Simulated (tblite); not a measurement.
**Run report: C₃H₈Ge, geometry relaxation**

- system: C₃H₈Ge
- method: GFN2-xTB geometry optimisation, gas phase (tblite 0.8.0)

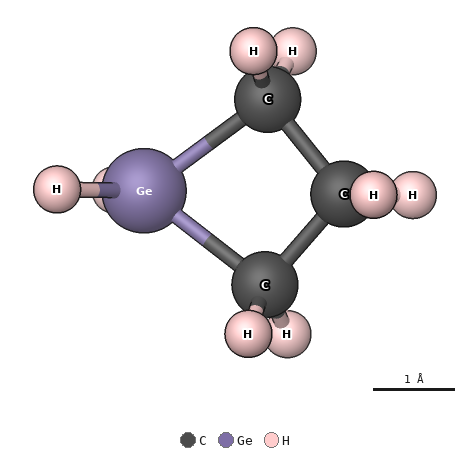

**Figure 1.** The input geometry (ball-and-stick view, seen at a tilt). Sticks mark near contacts.

Input file:
```
{"job": {"xc": "GFN2-xTB", "basis": "xTB", "kind": "relax"}, "charge": 0, "multiplicity": 1}
C     -1.122700     0.120600    -0.165100
C     -0.292500    -1.103300     0.151700
Ge     1.406100    -0.156600     0.202300
C      0.009800     1.145100    -0.213200
H     -1.632900     0.027100    -1.144800
H     -1.860100     0.351400     0.645300
H     -0.310200    -1.858200    -0.657900
H     -0.529100    -1.531700     1.160000
H      2.304900    -0.474900    -1.018400
H      1.967100     0.002800     1.634200
H     -0.081500     1.901600     0.593200
H      0.142200     1.575300    -1.213300
```

The first line tells a small driver script what to run in tblite; the rest is the geometry in Å.

Launched with:
```bash
OMP_NUM_THREADS=1 python <driver script> task.json out
```

Output:
```
step      E/eV     max force
  0    -336.41926    2.248
  1    -336.54552    0.641
  2    -336.60821    0.709
  3    -336.70462    0.946
  4    -336.75963    0.532
  5    -336.78138    0.400
  6    -336.79594    0.354
  7    -336.80969    0.409
  8    -336.81767    0.216
  9    -336.82146    0.119
 10    -336.82387    0.152
 11    -336.82679    0.229
 12    -336.82992    0.200
 13    -336.83185    0.111
 14    -336.83246    0.045
 15    -336.83259    0.024
 16    -336.83264    0.016
 17    -336.83267    0.015
 18    -336.83270    0.016
 19    -336.83271    0.012
 20    -336.83272    0.006
 21    -336.83273    0.003
 22    -336.83273    0.004
 23    -336.83273    0.003
 24    -336.80169    0.893
 25    -336.83073    0.373
 26    -336.83934    0.277
 27    -336.84241    0.160
 28    -336.84343    0.065
 29    -336.84402    0.063
 30    -336.84453    0.056
 31    -336.84475    0.032
 32    -336.84490    0.032
 33    -336.84502    0.033
 34    -336.84511    0.026
 35    -336.84517    0.026
 36    -336.84523    0.027
 37    -336.84534    0.043
 38    -336.84551    0.063
 39    -336.84575    0.061
 40    -336.84602    0.051
 41    -336.84634    0.052
 42    -336.84683    0.079
 43    -336.84766    0.139
 44    -336.84884    0.173
 45    -336.85009    0.140
 46    -336.85106    0.062
 47    -336.85162    0.075
 48    -336.85230    0.103
 49    -336.85318    0.119
 50    -336.85405    0.102
 51    -336.85468    0.080
 52    -336.85530    0.116
 53    -336.85590    0.107
 54    -336.85648    0.050
 55    -336.85672    0.033
 56    -336.85685    0.034
 57    -336.85696    0.034
 58    -336.85708    0.024
 59    -336.85717    0.021
 60    -336.85724    0.024
 61    -336.85730    0.025
 62    -336.85736    0.017
 63    -336.85743    0.022
 64    -336.85751    0.025
 65    -336.85759    0.024
 66    -336.85764    0.016
 67    -336.85767    0.015
 68    -336.85769    0.014
 69    -336.85771    0.010
 70    -336.85772    0.006
 71    -336.85772    0.005
 72    -336.85772    0.005
 73    -336.85773    0.009
 74    -336.85774    0.009
 75    -336.85774    0.005
 76    -336.85774    0.002
```

Trajectory as extended XYZ (Å, eV, eV/Å), 9 of the 12 frames kept, from step=0 to step=76:
```
12
Properties=species:S:1:pos:R:3:forces:R:3 step=0 energy=-336.41926
C    -1.1227    0.1206   -0.1651   -0.4330   0.3310   0.0530
C    -0.2925   -1.1033    0.1517   -0.1420  -2.1270   0.7150
Ge    1.4061   -0.1566    0.2023    0.6180   0.0320   0.0050
C     0.0098    1.1451   -0.2132    0.1410   1.5360   0.0800
H    -1.6329    0.0271   -1.1448    0.0610   0.1230   0.6810
H    -1.8601    0.3514    0.6453    0.4420  -0.1910  -0.8440
H    -0.3102   -1.8582   -0.6579   -0.3940   0.0390   0.7310
H    -0.5291   -1.5317    1.1600   -0.1560  -0.1340  -1.0680
H     2.3049   -0.4749   -1.0184    0.0570   0.1090   0.7010
H     1.9671    0.0028    1.6342    0.2270  -0.1360  -0.6370
H    -0.0815    1.9016    0.5932   -0.1270   0.0090  -0.8700
H     0.1422    1.5753   -1.2133   -0.2950   0.4080   0.4520
12
Properties=species:S:1:pos:R:3:forces:R:3 step=6 energy=-336.79594
C    -1.0744    0.1158   -0.1576   -0.2980   0.0930  -0.0120
C    -0.2849   -1.1705    0.1718   -0.2690  -0.2260   0.0400
Ge    1.3949   -0.1496    0.1977    0.1040  -0.0310   0.0100
C     0.0263    1.2004   -0.2156   -0.1750   0.1990  -0.0250
H    -1.6249    0.0381   -1.0912    0.1020  -0.0610  -0.2280
H    -1.8316    0.3396    0.5900    0.0510   0.0230   0.2330
H    -0.3861   -1.9347   -0.6003    0.0100   0.0710   0.0300
H    -0.5965   -1.6283    1.1142    0.0260   0.0870  -0.1000
H     2.3574   -0.4623   -0.9078    0.2370  -0.0170   0.0570
H     2.0448   -0.0220    1.5410    0.2530  -0.0240   0.0230
H    -0.1177    1.9915    0.5221   -0.0190  -0.0790  -0.0370
H     0.0941    1.6815   -1.1906   -0.0220  -0.0340   0.0080
12
Properties=species:S:1:pos:R:3:forces:R:3 step=20 energy=-336.83272
C    -1.1000    0.1202   -0.1605   -0.0010  -0.0020   0.0000
C    -0.3117   -1.1690    0.1685    0.0040   0.0030  -0.0010
Ge    1.3972   -0.1525    0.1991   -0.0060   0.0020   0.0000
C     0.0030    1.2027   -0.2188    0.0010  -0.0060   0.0010
H    -1.6285    0.0352   -1.1093    0.0000   0.0000  -0.0020
H    -1.8402    0.3434    0.6068   -0.0020   0.0020   0.0030
H    -0.4048   -1.9278   -0.6058    0.0010   0.0000   0.0000
H    -0.6177   -1.6199    1.1104    0.0000  -0.0010   0.0000
H     2.4346   -0.4621   -0.8553   -0.0010   0.0000   0.0010
H     2.1354   -0.0366    1.5126    0.0000   0.0000  -0.0020
H    -0.1395    1.9877    0.5213    0.0020   0.0000  -0.0030
H     0.0735    1.6782   -1.1950    0.0020   0.0000   0.0040
12
Properties=species:S:1:pos:R:3:forces:R:3 step=27 energy=-336.84241
C    -1.1105    0.1369   -0.0722    0.1460  -0.0620  -0.0200
C    -0.3078   -1.1785    0.0854    0.0350   0.0770  -0.0280
Ge    1.3919   -0.1498    0.2090    0.0270   0.0120   0.0150
C     0.0042    1.1859   -0.2997    0.0200  -0.0150  -0.0270
H    -1.8295    0.0962   -0.8892    0.0080   0.0030  -0.0460
H    -1.6682    0.3576    0.8354    0.0300   0.0100   0.0680
H    -0.3640   -1.8088   -0.8014   -0.0400   0.0420   0.0080
H    -0.6096   -1.7784    0.9400   -0.0560  -0.0060   0.0040
H     2.5147   -0.4605   -0.7647   -0.0570   0.0220   0.0490
H     2.0331   -0.0150    1.5760   -0.0360  -0.0020  -0.0600
H    -0.1045    2.0834    0.3068   -0.0320  -0.0340  -0.0090
H     0.0732    1.4999   -1.3419   -0.0430  -0.0480   0.0440
12
Properties=species:S:1:pos:R:3:forces:R:3 step=41 energy=-336.84634
C    -1.1004    0.1356   -0.0622    0.0160  -0.0020   0.0030
C    -0.3044   -1.1801    0.0794   -0.0180   0.0080  -0.0100
Ge    1.3951   -0.1511    0.2188   -0.0450   0.0120  -0.0100
C     0.0115    1.1786   -0.3062   -0.0250   0.0220  -0.0190
H    -1.8361    0.1026   -0.8666   -0.0020   0.0030   0.0240
H    -1.6301    0.3589    0.8631   -0.0040  -0.0060   0.0020
H    -0.3657   -1.7906   -0.8201    0.0200   0.0210  -0.0200
H    -0.6332   -1.7942    0.9148    0.0320  -0.0040   0.0150
H     2.5153   -0.4505   -0.7557   -0.0090  -0.0030   0.0470
H     2.0152   -0.0014    1.5898   -0.0040  -0.0130  -0.0320
H    -0.1113    2.0862    0.2806    0.0170   0.0000   0.0270
H     0.0670    1.4748   -1.3522    0.0220  -0.0380  -0.0270
12
Properties=species:S:1:pos:R:3:forces:R:3 step=48 energy=-336.85230
C    -1.0966    0.1403   -0.0221   -0.0890   0.0470   0.0210
C    -0.3117   -1.1819    0.0480    0.0700  -0.0440   0.0290
Ge    1.3799   -0.1492    0.2447    0.0280   0.0060  -0.0170
C     0.0103    1.1647   -0.3378    0.0560  -0.0080   0.0410
H    -1.9056    0.1311   -0.7527   -0.0150  -0.0040  -0.0130
H    -1.5329    0.3610    0.9525   -0.0040  -0.0040  -0.0090
H    -0.3379   -1.7214   -0.8975   -0.0290   0.0230  -0.0290
H    -0.6542   -1.8608    0.8273    0.0350   0.0350  -0.0110
H     2.5337   -0.4311   -0.6900    0.0340  -0.0390   0.0190
H     1.9567    0.0306    1.6268   -0.0030  -0.0290   0.0230
H    -0.0991    2.1106    0.1873   -0.0300   0.0140  -0.0220
H     0.0805    1.3749   -1.4031   -0.0530   0.0030  -0.0320
12
Properties=species:S:1:pos:R:3:forces:R:3 step=55 energy=-336.85672
C    -1.0961    0.1458    0.0017   -0.0050   0.0030   0.0150
C    -0.3041   -1.1754    0.0298   -0.0150   0.0080  -0.0030
Ge    1.3828   -0.1431    0.2501    0.0050   0.0060  -0.0080
C     0.0070    1.1615   -0.3521   -0.0170   0.0030  -0.0070
H    -1.9352    0.1436   -0.6959    0.0230  -0.0060  -0.0070
H    -1.4942    0.3605    0.9932    0.0140   0.0040   0.0220
H    -0.3389   -1.6697   -0.9406    0.0030  -0.0230   0.0210
H    -0.6394   -1.8815    0.7860    0.0030  -0.0040  -0.0170
H     2.5655   -0.4475   -0.6430    0.0100   0.0000   0.0050
H     1.9227    0.0240    1.6515   -0.0290  -0.0090  -0.0130
H    -0.1054    2.1294    0.1313    0.0040  -0.0050  -0.0150
H     0.0582    1.3213   -1.4286    0.0040   0.0230   0.0070
12
Properties=species:S:1:pos:R:3:forces:R:3 step=69 energy=-336.85771
C    -1.0922    0.1471    0.0091    0.0090  -0.0050   0.0000
C    -0.3025   -1.1759    0.0219   -0.0030   0.0060  -0.0040
Ge    1.3821   -0.1422    0.2426    0.0000  -0.0030   0.0000
C     0.0065    1.1614   -0.3619   -0.0040  -0.0010  -0.0020
H    -1.9430    0.1472   -0.6729   -0.0020   0.0020  -0.0060
H    -1.4669    0.3612    1.0099   -0.0060   0.0010   0.0080
H    -0.3440   -1.6678   -0.9491   -0.0060  -0.0010  -0.0020
H    -0.6332   -1.8868    0.7752    0.0010  -0.0030   0.0030
H     2.5837   -0.4460   -0.6254    0.0060   0.0020   0.0010
H     1.8844    0.0206    1.6564    0.0010   0.0040  -0.0010
H    -0.1012    2.1320    0.1164    0.0020   0.0020   0.0030
H     0.0494    1.3183   -1.4390    0.0010  -0.0030   0.0000
12
Properties=species:S:1:pos:R:3:forces:R:3 step=76 energy=-336.85774
C    -1.0922    0.1468    0.0090    0.0000   0.0010   0.0000
C    -0.3031   -1.1762    0.0215   -0.0010   0.0000   0.0000
Ge    1.3824   -0.1429    0.2412   -0.0010  -0.0020  -0.0010
C     0.0065    1.1612   -0.3614    0.0020   0.0000   0.0000
H    -1.9422    0.1477   -0.6745    0.0000  -0.0010   0.0010
H    -1.4685    0.3607    1.0096   -0.0010   0.0000   0.0000
H    -0.3476   -1.6694   -0.9488    0.0010   0.0000   0.0000
H    -0.6320   -1.8864    0.7766    0.0000   0.0000   0.0000
H     2.5865   -0.4448   -0.6246    0.0000   0.0010   0.0010
H     1.8838    0.0220    1.6552    0.0000   0.0000   0.0000
H    -0.0997    2.1315    0.1181    0.0000   0.0000   0.0000
H     0.0490    1.3188   -1.4384   -0.0010   0.0000  -0.0010
```

Results in brief:

```json
{"quantity": "outcome", "value": "converged"}
{"quantity": "total energy", "value": "−336.8577 eV"}
{"quantity": "hardware", "value": "1 CPU thread, shared host"}
{"quantity": "peak memory", "value": "0.18 GiB"}
```

Time and hardware: the GFN2-xTB geometry optimisation behind this (12 atoms in its input) took 0.17 s of wall time on one thread of AMD EPYC 7R13. The machine was shared with other jobs.
